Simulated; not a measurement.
# The band structure of Cl-GeGe-Cl chair monolayer

Cl-GeGe-Cl chair monolayer, with a = 4.148 Å in the plane. The plot shows bands computed with PBE (a plane-wave cutoff of 420 eV and 12 × 12 × 1 k-points). Zero is the top of the valence band.

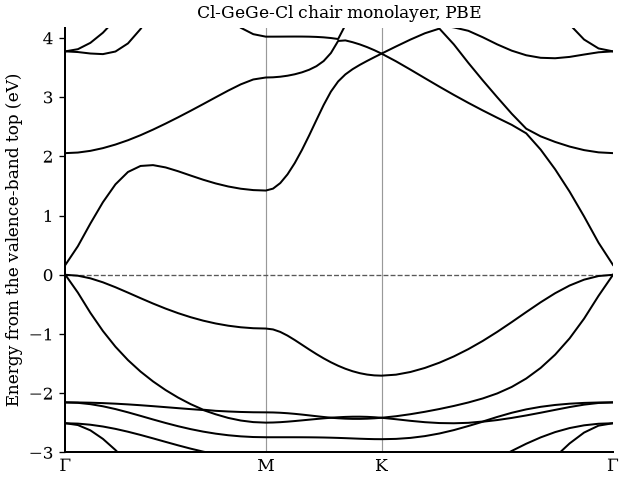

Both band edges lie at Γ on this path. The gap is 0.17 eV and direct on this path, to within 0.01 eV. PBE as a rule gives too small a gap, so the measured one is probably larger. Spin–orbit coupling isn't included.

The run (SCF, bands and DOS, PBE-D3(BJ), GeCl, 4 atoms, k-mesh 12×12×1, cutoff 420 eV) took 19 s on 4 threads of Arm Neoverse V2, shared host.
